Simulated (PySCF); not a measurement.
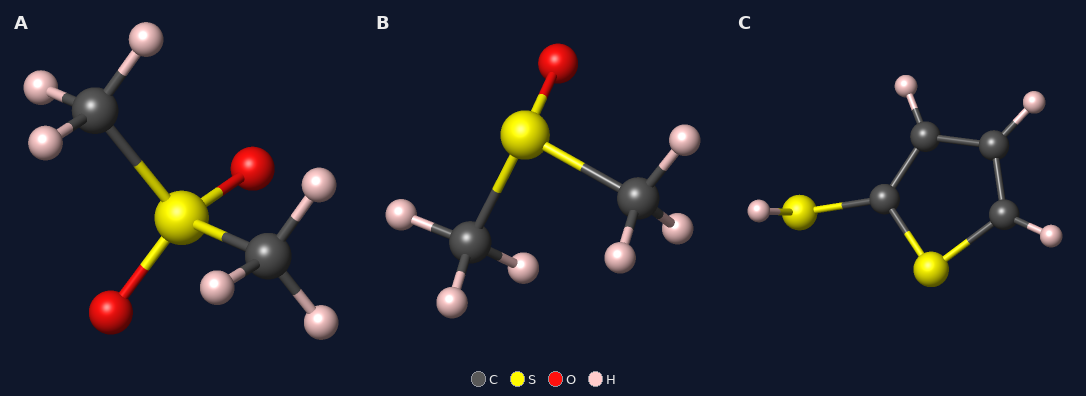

Source: calculation with PySCF.

```xyz
10
charge 0, multiplicity 1
C    -1.3076    0.1165   -0.4072
S    -0.0296   -1.0244    0.1931
C     1.3674    0.1223    0.0275
O    -0.2655   -1.1789    1.6666
H    -2.2637   -0.4135   -0.3024
H    -1.1359    0.3795   -1.4610
H    -1.3068    1.0071    0.2378
H     1.1517    1.0199    0.6250
H     2.2371   -0.3994    0.4487
H     1.5500    0.3715   -1.0277
```

Which picture belongs to the input above?

B. The file holds C2H6OS, `CS(C)=O`.

Run times: 3 timed runs behind this (inputs of 10 to 11 atoms) took 16 to 98 s of wall time each, on one thread (processor not recorded).
